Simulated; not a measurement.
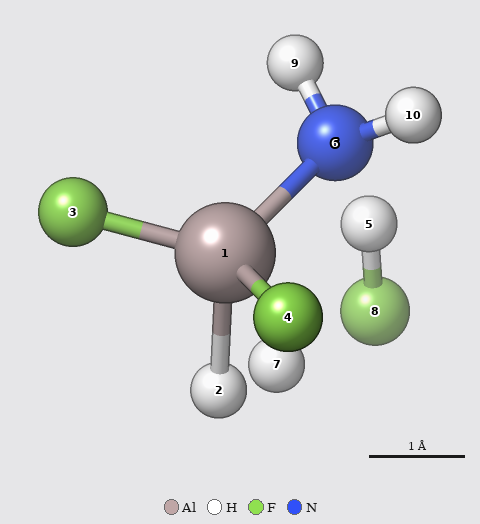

Fig. 1: The starting structure (ball-and-stick view, seen at a tilt; atoms are numbered from 1 in the order of the input). Sticks mark near contacts. Bond lengths as drawn: Al–F 1.66 Å, Al–H 1.81 Å, Al–N 1.86 Å, F–H 1.11 Å and H–N 1.02 Å.

## AlNH₅F₃: molecular dynamics (part 1 of 3)

System: AlNH₅F₃.
Method: RKS r2SCAN-D4/def2-SVP.

It belongs to a series of runs on one base structure; here: dynamics from the highest image of the converged band. Figures and captions count atoms from 1; the log counts them from 0 in places.

**Input file**
```yaml
crystal:
  periodic: [false, false, false]
  atoms:
    - { symbol: Al, position_ang: [-0.559734, -0.6042, 0.671549] }
    - { symbol: H, position_ang: [1.206579, -0.927789, 0.888413] }
    - { symbol: F, position_ang: [-1.027232, -2.142004, 0.253922] }
    - { symbol: F, position_ang: [-0.92956, 0.060915, 2.146811] }
    - { symbol: H, position_ang: [0.714276, 0.804319, -0.820304] }
    - { symbol: "N", position_ang: [-0.608921, 0.625411, -0.727313] }
    - { symbol: H, position_ang: [1.464215, -0.326549, 0.341998] }
    - { symbol: F, position_ang: [1.799623, 0.710684, -0.626208] }
    - { symbol: H, position_ang: [-0.990583, 0.286044, -1.612094] }
    - { symbol: H, position_ang: [-1.068764, 1.513168, -0.516675] }
basis:
  gaussian: { orbitals: def2-SVP }
hamiltonian:
  xc: r2scan
  dispersion: d4
md:
  timestep: 0.5
  n_steps: 200
  ensemble: nve
  temperature: 100.0
  initial_velocities: maxwell_boltzmann
  seed: 9276
```

Run on 2 threads of Intel Xeon (Granite Rapids), 16 GiB of memory available, shared host.

Launched with:
```bash
dft run input.yaml --threads 2 --pin off --max-ram 3072MiB --backend cpu --events-out ev --progress --plain --runs-dir out
```

**Output**
```
Engine: dft, x86_64-unknown-linux-gnu
Functional definition: r2SCAN
  parameter k0 = 0.174
  parameter k1 = 0.065
  parameter a1 = 4.9479
  exchange = r2scan_x(k0 = k0, k1 = k1, a1 = a1)
  correlation = r2scan_c
1099 factors; their error is unknown
mean field evaluation 1: about -16300.0561 eV, gradient 7.3e1 eV
mean field evaluation 2: about -16285.2740 eV, gradient 1.2e2 eV
mean field evaluation 4: about -16309.1037 eV, gradient 5.2e0 eV
mean field evaluation 8: about -16309.1589 eV, gradient 9.0e-2 eV
mean field evaluation 16: about -16309.0976 eV, gradient 3.0e-5 eV
mean field -16309.09759780 eV, -599.3482820159 hartree, gradient 3.0e-5 eV, S^2 0.000000; 0 other end points of the search recorded, 0 dependent functions left out
the calculation of the forces begins
reference -16309.09760996 eV, -599.3482824627 hartree; 26, 26 occupied and 73, 73 virtual orbitals, 1099 factors
md step     0: t =     0.00 fs  T =   100.0 K  F+E_penalty+E_count = -16309.13556792 eV  E_kin = 0.103408 eV  conserved = -16309.03215992 eV  (26 SCF iters)
these checks for a lower state are left out or cut short: starts, cluster_reference, orbital_swaps, neighbouring_geometries, increment
1099 factors; their error is unknown
mean field -16309.09604548 eV, -599.3482249689 hartree, gradient 6.9e-6 eV, S^2 0.000000; 0 other end points of the search recorded, 0 dependent functions left out
the calculation of the forces begins
reference -16309.09605763 eV, -599.3482254156 hartree; 26, 26 occupied and 73, 73 virtual orbitals, 1099 factors
md step     1: t =     0.50 fs  T =    98.5 K  F+E_penalty+E_count = -16309.13399709 eV  E_kin = 0.101859 eV  conserved = -16309.03213831 eV  (30 SCF iters)
[... from here on the SCF iterations and repeated set-up lines of each step are left out, up to the last step ...]
md step     2: t =     1.00 fs  T =    94.4 K  F+E_penalty+E_count = -16309.12969356 eV  E_kin = 0.097614 eV  conserved = -16309.03207994 eV  (30 SCF iters)
md step     3: t =     1.50 fs  T =    88.5 K  F+E_penalty+E_count = -16309.12356983 eV  E_kin = 0.091564 eV  conserved = -16309.03200632 eV  (30 SCF iters)
md step     4: t =     2.00 fs  T =    82.0 K  F+E_penalty+E_count = -16309.11677615 eV  E_kin = 0.084832 eV  conserved = -16309.03194399 eV  (30 SCF iters)
md step     5: t =     2.50 fs  T =    75.8 K  F+E_penalty+E_count = -16309.11028983 eV  E_kin = 0.078377 eV  conserved = -16309.03191262 eV  (30 SCF iters)
md step     6: t =     3.00 fs  T =    70.3 K  F+E_penalty+E_count = -16309.10460820 eV  E_kin = 0.072692 eV  conserved = -16309.03191657 eV  (31 SCF iters)
md step     7: t =     3.50 fs  T =    65.5 K  F+E_penalty+E_count = -16309.09968007 eV  E_kin = 0.067736 eV  conserved = -16309.03194357 eV  (30 SCF iters)
md step     8: t =     4.00 fs  T =    61.0 K  F+E_penalty+E_count = -16309.09509371 eV  E_kin = 0.063122 eV  conserved = -16309.03197169 eV  (30 SCF iters)
md step     9: t =     4.50 fs  T =    56.5 K  F+E_penalty+E_count = -16309.09041487 eV  E_kin = 0.058434 eV  conserved = -16309.03198048 eV  (30 SCF iters)
md step    10: t =     5.00 fs  T =    51.8 K  F+E_penalty+E_count = -16309.08550622 eV  E_kin = 0.053546 eV  conserved = -16309.03195993 eV  (30 SCF iters)
md step    11: t =     5.50 fs  T =    47.2 K  F+E_penalty+E_count = -16309.08068478 eV  E_kin = 0.048770 eV  conserved = -16309.03191450 eV  (31 SCF iters)
md step    12: t =     6.00 fs  T =    43.3 K  F+E_penalty+E_count = -16309.07665519 eV  E_kin = 0.044794 eV  conserved = -16309.03186072 eV  (31 SCF iters)
md step    13: t =     6.50 fs  T =    41.0 K  F+E_penalty+E_count = -16309.07425251 eV  E_kin = 0.042432 eV  conserved = -16309.03182034 eV  (23 SCF iters)
md step    14: t =     7.00 fs  T =    40.9 K  F+E_penalty+E_count = -16309.07410333 eV  E_kin = 0.042292 eV  conserved = -16309.03181131 eV  (23 SCF iters)
md step    15: t =     7.50 fs  T =    43.0 K  F+E_penalty+E_count = -16309.07634579 eV  E_kin = 0.044506 eV  conserved = -16309.03184016 eV  (30 SCF iters)
md step    16: t =     8.00 fs  T =    47.0 K  F+E_penalty+E_count = -16309.08052727 eV  E_kin = 0.048628 eV  conserved = -16309.03189905 eV  (30 SCF iters)
md step    17: t =     8.50 fs  T =    52.0 K  F+E_penalty+E_count = -16309.08572654 eV  E_kin = 0.053758 eV  conserved = -16309.03196874 eV  (27 SCF iters)
md step    18: t =     9.00 fs  T =    56.9 K  F+E_penalty+E_count = -16309.09085321 eV  E_kin = 0.058827 eV  conserved = -16309.03202640 eV  (30 SCF iters)
md step    19: t =     9.50 fs  T =    60.9 K  F+E_penalty+E_count = -16309.09500269 eV  E_kin = 0.062948 eV  conserved = -16309.03205510 eV  (30 SCF iters)
md step    20: t =    10.00 fs  T =    63.5 K  F+E_penalty+E_count = -16309.09772080 eV  E_kin = 0.065670 eV  conserved = -16309.03205037 eV  (30 SCF iters)
md step    21: t =    10.50 fs  T =    64.8 K  F+E_penalty+E_count = -16309.09907224 eV  E_kin = 0.067050 eV  conserved = -16309.03202198 eV  (30 SCF iters)
md step    22: t =    11.00 fs  T =    65.3 K  F+E_penalty+E_count = -16309.09948936 eV  E_kin = 0.067500 eV  conserved = -16309.03198893 eV  (30 SCF iters)
md step    23: t =    11.50 fs  T =    65.3 K  F+E_penalty+E_count = -16309.09947805 eV  E_kin = 0.067508 eV  conserved = -16309.03197013 eV  (30 SCF iters)
md step    24: t =    12.00 fs  T =    65.1 K  F+E_penalty+E_count = -16309.09932605 eV  E_kin = 0.067351 eV  conserved = -16309.03197490 eV  (30 SCF iters)
md step    25: t =    12.50 fs  T =    64.8 K  F+E_penalty+E_count = -16309.09895826 eV  E_kin = 0.066960 eV  conserved = -16309.03199872 eV  (30 SCF iters)
md step    26: t =    13.00 fs  T =    63.8 K  F+E_penalty+E_count = -16309.09800559 eV  E_kin = 0.065979 eV  conserved = -16309.03202616 eV  (30 SCF iters)
md step    27: t =    13.50 fs  T =    61.9 K  F+E_penalty+E_count = -16309.09604242 eV  E_kin = 0.064003 eV  conserved = -16309.03203915 eV  (30 SCF iters)
md step    28: t =    14.00 fs  T =    58.8 K  F+E_penalty+E_count = -16309.09286710 eV  E_kin = 0.060841 eV  conserved = -16309.03202570 eV  (30 SCF iters)
md step    29: t =    14.50 fs  T =    54.8 K  F+E_penalty+E_count = -16309.08869000 eV  E_kin = 0.056705 eV  conserved = -16309.03198510 eV  (30 SCF iters)
md step    30: t =    15.00 fs  T =    50.5 K  F+E_penalty+E_count = -16309.08414551 eV  E_kin = 0.052217 eV  conserved = -16309.03192839 eV  (30 SCF iters)
md step    31: t =    15.50 fs  T =    46.7 K  F+E_penalty+E_count = -16309.08012186 eV  E_kin = 0.048248 eV  conserved = -16309.03187352 eV  (30 SCF iters)
md step    32: t =    16.00 fs  T =    44.1 K  F+E_penalty+E_count = -16309.07747696 eV  E_kin = 0.045638 eV  conserved = -16309.03183916 eV  (30 SCF iters)
md step    33: t =    16.50 fs  T =    43.4 K  F+E_penalty+E_count = -16309.07674856 eV  E_kin = 0.044912 eV  conserved = -16309.03183669 eV  (22 SCF iters)
md step    34: t =    17.00 fs  T =    44.6 K  F+E_penalty+E_count = -16309.07797716 eV  E_kin = 0.046112 eV  conserved = -16309.03186554 eV  (22 SCF iters)
md step    35: t =    17.50 fs  T =    47.2 K  F+E_penalty+E_count = -16309.08071553 eV  E_kin = 0.048802 eV  conserved = -16309.03191320 eV  (22 SCF iters)
md step    36: t =    18.00 fs  T =    50.5 K  F+E_penalty+E_count = -16309.08422390 eV  E_kin = 0.052264 eV  conserved = -16309.03196039 eV  (28 SCF iters)
md step    37: t =    18.50 fs  T =    53.9 K  F+E_penalty+E_count = -16309.08776980 eV  E_kin = 0.055781 eV  conserved = -16309.03198917 eV  (30 SCF iters)
md step    38: t =    19.00 fs  T =    57.0 K  F+E_penalty+E_count = -16309.09090512 eV  E_kin = 0.058914 eV  conserved = -16309.03199097 eV  (30 SCF iters)
md step    39: t =    19.50 fs  T =    59.6 K  F+E_penalty+E_count = -16309.09359846 eV  E_kin = 0.061628 eV  conserved = -16309.03197042 eV  (30 SCF iters)
md step    40: t =    20.00 fs  T =    62.1 K  F+E_penalty+E_count = -16309.09616191 eV  E_kin = 0.064218 eV  conserved = -16309.03194346 eV  (30 SCF iters)
md step    41: t =    20.50 fs  T =    64.9 K  F+E_penalty+E_count = -16309.09900349 eV  E_kin = 0.067074 eV  conserved = -16309.03192988 eV  (30 SCF iters)
md step    42: t =    21.00 fs  T =    68.1 K  F+E_penalty+E_count = -16309.10232309 eV  E_kin = 0.070380 eV  conserved = -16309.03194316 eV  (30 SCF iters)
md step    43: t =    21.50 fs  T =    71.5 K  F+E_penalty+E_count = -16309.10590648 eV  E_kin = 0.073923 eV  conserved = -16309.03198307 eV  (30 SCF iters)
md step    44: t =    22.00 fs  T =    74.6 K  F+E_penalty+E_count = -16309.10912807 eV  E_kin = 0.077092 eV  conserved = -16309.03203575 eV  (30 SCF iters)
md step    45: t =    22.50 fs  T =    76.5 K  F+E_penalty+E_count = -16309.11116579 eV  E_kin = 0.079086 eV  conserved = -16309.03208017 eV  (30 SCF iters)
md step    46: t =    23.00 fs  T =    76.6 K  F+E_penalty+E_count = -16309.11132710 eV  E_kin = 0.079229 eV  conserved = -16309.03209794 eV  (31 SCF iters)
md step    47: t =    23.50 fs  T =    74.7 K  F+E_penalty+E_count = -16309.10933569 eV  E_kin = 0.077255 eV  conserved = -16309.03208108 eV  (31 SCF iters)
md step    48: t =    24.00 fs  T =    71.0 K  F+E_penalty+E_count = -16309.10545723 eV  E_kin = 0.073422 eV  conserved = -16309.03203485 eV  (30 SCF iters)
md step    49: t =    24.50 fs  T =    66.2 K  F+E_penalty+E_count = -16309.10041715 eV  E_kin = 0.068442 eV  conserved = -16309.03197526 eV  (30 SCF iters)
md step    50: t =    25.00 fs  T =    61.1 K  F+E_penalty+E_count = -16309.09514893 eV  E_kin = 0.063226 eV  conserved = -16309.03192297 eV  (30 SCF iters)
md step    51: t =    25.50 fs  T =    56.6 K  F+E_penalty+E_count = -16309.09047336 eV  E_kin = 0.058579 eV  conserved = -16309.03189452 eV  (30 SCF iters)
md step    52: t =    26.00 fs  T =    53.1 K  F+E_penalty+E_count = -16309.08683876 eV  E_kin = 0.054943 eV  conserved = -16309.03189604 eV  (30 SCF iters)
md step    53: t =    26.50 fs  T =    50.6 K  F+E_penalty+E_count = -16309.08422555 eV  E_kin = 0.052305 eV  conserved = -16309.03192074 eV  (30 SCF iters)
md step    54: t =    27.00 fs  T =    48.6 K  F+E_penalty+E_count = -16309.08225283 eV  E_kin = 0.050301 eV  conserved = -16309.03195205 eV  (30 SCF iters)
md step    55: t =    27.50 fs  T =    46.9 K  F+E_penalty+E_count = -16309.08043679 eV  E_kin = 0.048466 eV  conserved = -16309.03197123 eV  (27 SCF iters)
md step    56: t =    28.00 fs  T =    45.0 K  F+E_penalty+E_count = -16309.07848312 eV  E_kin = 0.046517 eV  conserved = -16309.03196597 eV  (30 SCF iters)
md step    57: t =    28.50 fs  T =    43.1 K  F+E_penalty+E_count = -16309.07647839 eV  E_kin = 0.044542 eV  conserved = -16309.03193651 eV  (30 SCF iters)
md step    58: t =    29.00 fs  T =    41.6 K  F+E_penalty+E_count = -16309.07488535 eV  E_kin = 0.042989 eV  conserved = -16309.03189636 eV  (30 SCF iters)
md step    59: t =    29.50 fs  T =    41.1 K  F+E_penalty+E_count = -16309.07433266 eV  E_kin = 0.042466 eV  conserved = -16309.03186665 eV  (30 SCF iters)
md step    60: t =    30.00 fs  T =    42.0 K  F+E_penalty+E_count = -16309.07528840 eV  E_kin = 0.043423 eV  conserved = -16309.03186585 eV  (30 SCF iters)
md step    61: t =    30.50 fs  T =    44.4 K  F+E_penalty+E_count = -16309.07777580 eV  E_kin = 0.045876 eV  conserved = -16309.03190021 eV  (30 SCF iters)
md step    62: t =    31.00 fs  T =    47.7 K  F+E_penalty+E_count = -16309.08128022 eV  E_kin = 0.049321 eV  conserved = -16309.03195873 eV  (30 SCF iters)
md step    63: t =    31.50 fs  T =    51.2 K  F+E_penalty+E_count = -16309.08491265 eV  E_kin = 0.052894 eV  conserved = -16309.03201907 eV  (29 SCF iters)
md step    64: t =    32.00 fs  T =    53.9 K  F+E_penalty+E_count = -16309.08775807 eV  E_kin = 0.055702 eV  conserved = -16309.03205631 eV  (29 SCF iters)
md step    65: t =    32.50 fs  T =    55.3 K  F+E_penalty+E_count = -16309.08925702 eV  E_kin = 0.057202 eV  conserved = -16309.03205491 eV  (29 SCF iters)
md step    66: t =    33.00 fs  T =    55.5 K  F+E_penalty+E_count = -16309.08944682 eV  E_kin = 0.057432 eV  conserved = -16309.03201483 eV  (29 SCF iters)
md step    67: t =    33.50 fs  T =    55.1 K  F+E_penalty+E_count = -16309.08896049 eV  E_kin = 0.057008 eV  conserved = -16309.03195199 eV  (29 SCF iters)
md step    68: t =    34.00 fs  T =    55.0 K  F+E_penalty+E_count = -16309.08877845 eV  E_kin = 0.056886 eV  conserved = -16309.03189232 eV  (29 SCF iters)
md step    69: t =    34.50 fs  T =    56.1 K  F+E_penalty+E_count = -16309.08982761 eV  E_kin = 0.057966 eV  conserved = -16309.03186120 eV  (29 SCF iters)
md step    70: t =    35.00 fs  T =    58.7 K  F+E_penalty+E_count = -16309.09258741 eV  E_kin = 0.060714 eV  conserved = -16309.03187349 eV  (29 SCF iters)
md step    71: t =    35.50 fs  T =    62.8 K  F+E_penalty+E_count = -16309.09686326 eV  E_kin = 0.064937 eV  conserved = -16309.03192649 eV  (29 SCF iters)
md step    72: t =    36.00 fs  T =    67.5 K  F+E_penalty+E_count = -16309.10182747 eV  E_kin = 0.069826 eV  conserved = -16309.03200141 eV  (29 SCF iters)
md step    73: t =    36.50 fs  T =    71.8 K  F+E_penalty+E_count = -16309.10631226 eV  E_kin = 0.074242 eV  conserved = -16309.03207067 eV  (29 SCF iters)
md step    74: t =    37.00 fs  T =    74.6 K  F+E_penalty+E_count = -16309.10923670 eV  E_kin = 0.077127 eV  conserved = -16309.03210953 eV  (28 SCF iters)
md step    75: t =    37.50 fs  T =    75.3 K  F+E_penalty+E_count = -16309.10999211 eV  E_kin = 0.077887 eV  conserved = -16309.03210553 eV  (29 SCF iters)
md step    76: t =    38.00 fs  T =    74.0 K  F+E_penalty+E_count = -16309.10863466 eV  E_kin = 0.076571 eV  conserved = -16309.03206328 eV  (29 SCF iters)
md step    77: t =    38.50 fs  T =    71.4 K  F+E_penalty+E_count = -16309.10581410 eV  E_kin = 0.073812 eV  conserved = -16309.03200183 eV  (29 SCF iters)
md step    78: t =    39.00 fs  T =    68.2 K  F+E_penalty+E_count = -16309.10248056 eV  E_kin = 0.070535 eV  conserved = -16309.03194558 eV  (29 SCF iters)
md step    79: t =    39.50 fs  T =    65.4 K  F+E_penalty+E_count = -16309.09950838 eV  E_kin = 0.067595 eV  conserved = -16309.03191304 eV  (29 SCF iters)
md step    80: t =    40.00 fs  T =    63.3 K  F+E_penalty+E_count = -16309.09741016 eV  E_kin = 0.065501 eV  conserved = -16309.03190873 eV  (29 SCF iters)
md step    81: t =    40.50 fs  T =    62.2 K  F+E_penalty+E_count = -16309.09626441 eV  E_kin = 0.064342 eV  conserved = -16309.03192274 eV  (29 SCF iters)
md step    82: t =    41.00 fs  T =    61.8 K  F+E_penalty+E_count = -16309.09586491 eV  E_kin = 0.063927 eV  conserved = -16309.03193767 eV  (29 SCF iters)
md step    83: t =    41.50 fs  T =    61.9 K  F+E_penalty+E_count = -16309.09598727 eV  E_kin = 0.064049 eV  conserved = -16309.03193856 eV  (29 SCF iters)
md step    84: t =    42.00 fs  T =    62.6 K  F+E_penalty+E_count = -16309.09661918 eV  E_kin = 0.064698 eV  conserved = -16309.03192087 eV  (29 SCF iters)
md step    85: t =    42.50 fs  T =    64.0 K  F+E_penalty+E_count = -16309.09803217 eV  E_kin = 0.066139 eV  conserved = -16309.03189282 eV  (29 SCF iters)
md step    86: t =    43.00 fs  T =    66.5 K  F+E_penalty+E_count = -16309.10065636 eV  E_kin = 0.068784 eV  conserved = -16309.03187193 eV  (29 SCF iters)
md step    87: t =    43.50 fs  T =    70.5 K  F+E_penalty+E_count = -16309.10481223 eV  E_kin = 0.072935 eV  conserved = -16309.03187725 eV  (29 SCF iters)
md step    88: t =    44.00 fs  T =    75.9 K  F+E_penalty+E_count = -16309.11042001 eV  E_kin = 0.078500 eV  conserved = -16309.03192019 eV  (29 SCF iters)
md step    89: t =    44.50 fs  T =    82.0 K  F+E_penalty+E_count = -16309.11682935 eV  E_kin = 0.084832 eV  conserved = -16309.03199749 eV  (29 SCF iters)
md step    90: t =    45.00 fs  T =    87.8 K  F+E_penalty+E_count = -16309.12287767 eV  E_kin = 0.090788 eV  conserved = -16309.03208918 eV  (29 SCF iters)
md step    91: t =    45.50 fs  T =    91.9 K  F+E_penalty+E_count = -16309.12720481 eV  E_kin = 0.095041 eV  conserved = -16309.03216350 eV  (29 SCF iters)
md step    92: t =    46.00 fs  T =    93.4 K  F+E_penalty+E_count = -16309.12874498 eV  E_kin = 0.096557 eV  conserved = -16309.03218760 eV  (29 SCF iters)
md step    93: t =    46.50 fs  T =    91.9 K  F+E_penalty+E_count = -16309.12722294 eV  E_kin = 0.095080 eV  conserved = -16309.03214247 eV  (29 SCF iters)
md step    94: t =    47.00 fs  T =    88.4 K  F+E_penalty+E_count = -16309.12342838 eV  E_kin = 0.091393 eV  conserved = -16309.03203557 eV  (28 SCF iters)
md step    95: t =    47.50 fs  T =    84.3 K  F+E_penalty+E_count = -16309.11907959 eV  E_kin = 0.087175 eV  conserved = -16309.03190430 eV  (29 SCF iters)
md step    96: t =    48.00 fs  T =    81.6 K  F+E_penalty+E_count = -16309.11623607 eV  E_kin = 0.084432 eV  conserved = -16309.03180370 eV  (29 SCF iters)
md step    97: t =    48.50 fs  T =    81.9 K  F+E_penalty+E_count = -16309.11645674 eV  E_kin = 0.084676 eV  conserved = -16309.03178042 eV  (29 SCF iters)
md step    98: t =    49.00 fs  T =    85.3 K  F+E_penalty+E_count = -16309.12009646 eV  E_kin = 0.088249 eV  conserved = -16309.03184707 eV  (29 SCF iters)
md step    99: t =    49.50 fs  T =    91.0 K  F+E_penalty+E_count = -16309.12611804 eV  E_kin = 0.094143 eV  conserved = -16309.03197507 eV  (29 SCF iters)
md step   100: t =    50.00 fs  T =    97.1 K  F+E_penalty+E_count = -16309.13252801 eV  E_kin = 0.100418 eV  conserved = -16309.03211029 eV  (29 SCF iters)
md step   101: t =    50.50 fs  T =   101.5 K  F+E_penalty+E_count = -16309.13720229 eV  E_kin = 0.105001 eV  conserved = -16309.03220086 eV  (29 SCF iters)
md step   102: t =    51.00 fs  T =   103.0 K  F+E_penalty+E_count = -16309.13868990 eV  E_kin = 0.106471 eV  conserved = -16309.03221851 eV  (29 SCF iters)
md step   103: t =    51.50 fs  T =   101.1 K  F+E_penalty+E_count = -16309.13666375 eV  E_kin = 0.104498 eV  conserved = -16309.03216543 eV  (29 SCF iters)
md step   104: t =    52.00 fs  T =    96.5 K  F+E_penalty+E_count = -16309.13190713 eV  E_kin = 0.099840 eV  conserved = -16309.03206676 eV  (29 SCF iters)
```

Run time: the r2SCAN-D4/def2-SVP dynamics run behind this (10 atoms in its input) took 4.3 min of wall time on 2 threads of Intel Xeon 6975P-C (Granite Rapids). The machine was shared with other jobs. The program was a development build.
